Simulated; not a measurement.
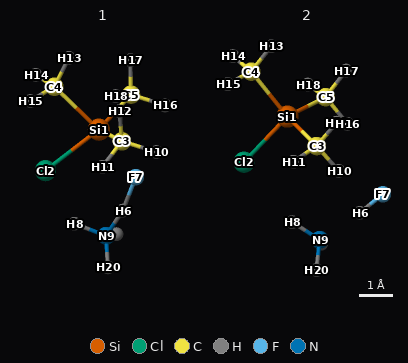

Two geometries of C$_{3}$H$_{13}$ClFNSi (started from a transition state, displaced along its imaginary mode), drawn at one scale. One is the start of a relaxation, the other its converged end. A ball-and-stick model, seen from a free direction.

Computed with RKS PBE0-D4/def2-TZVP. Settings: force threshold 0.005 eV/Å; at most 200 steps.

> Which of the two is the end point?

Structure 2 is the relaxed one. The atom that moves furthest after the best rigid fit is the F atom (1.44 Å). Largest moves by element: F 1.44 Å, H 1.08 Å, Si 0.62 Å, C 0.56 Å, N 0.33 Å, Cl 0.31 Å. Some distances before and after: F–Si 1.920 → 3.868 Å, H–N 1.141 → 1.579 Å, F–H 1.295 → 0.978 Å, C–Si 1.941 → 1.863 Å. Bonds break: H–N (1.14 → 1.58 Å). Among the angles between lasting bonds that change: Cl–Si–C 87.2° → 105.1°, C–Si–C 98.6° → 112.3°, Cl–Si–C 119.6° → 107.2°. Over 26 geometry steps the energy falls by 92.3 kJ/mol. The largest force component goes from 1.2 to 0.0038 eV/Å.

Timing: the PBE0-D4/def2-TZVP run behind this (20 atoms in its input) took 55 s of wall time on one NVIDIA H100 GPU, with 4 threads of AMD EPYC 7R13. The host and GPU were shared, and the program was a development build.
